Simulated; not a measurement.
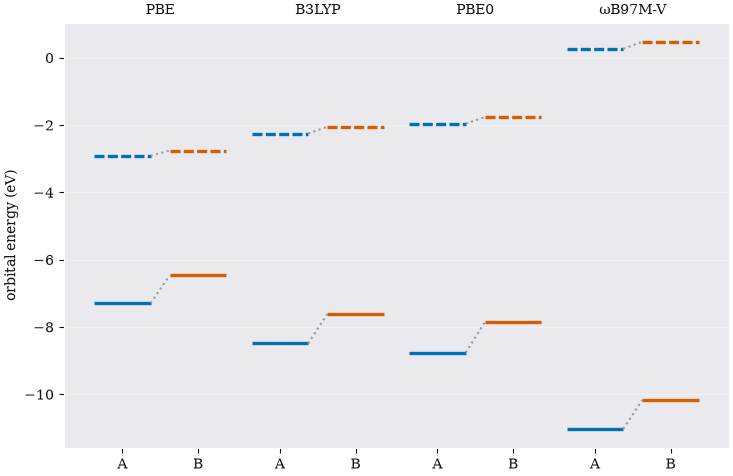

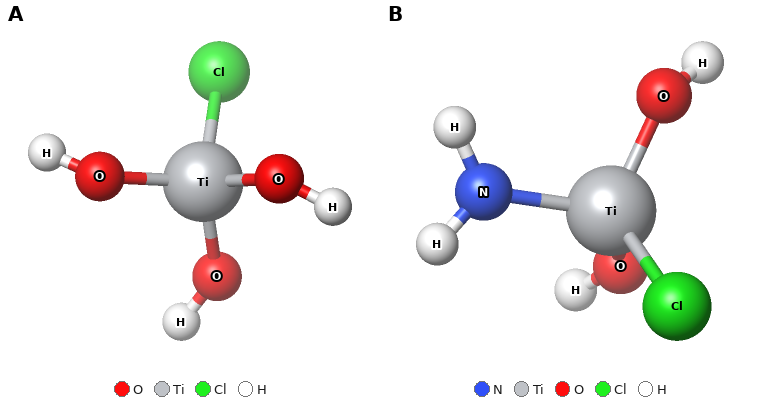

One change: A, TiH₃O₃Cl (SMILES [OH][Ti]([OH])([OH])[Cl]), becomes B, TiNH₄O₂Cl (SMILES [NH2][Ti]([OH])([OH])[Cl]). OH on Ti is replaced by NH₂. HOMO (solid) and LUMO (dashed) computed in def2-TZVPP at PBE0-D4/def2-TZVP geometries, both minima by their frequencies, gas phase. Empty levels above zero depend strongly on the basis.

Question: What does the change do to HOMO and LUMO?

Answer: PBE: the HOMO rises by 0.82 eV, the LUMO rises by 0.16 eV, and the separation goes from 4.38 to 3.71 eV. B3LYP: the HOMO rises by 0.87 eV, the LUMO rises by 0.20 eV, and the separation goes from 6.24 to 5.56 eV. PBE0: the HOMO rises by 0.90 eV, the LUMO rises by 0.19 eV, and the separation goes from 6.81 to 6.10 eV. ωB97M-V: the HOMO rises by 0.86 eV, the LUMO rises by 0.20 eV, and the separation goes from 11.30 to 10.64 eV.

Question: Do the functionals agree on the effect?

Answer: They agree on the direction for both levels; the HOMO shift lies between 0.82 and 0.90 eV and the LUMO shift between 0.16 and 0.20 eV, while the separations themselves differ by up to 6.9 eV between functionals.
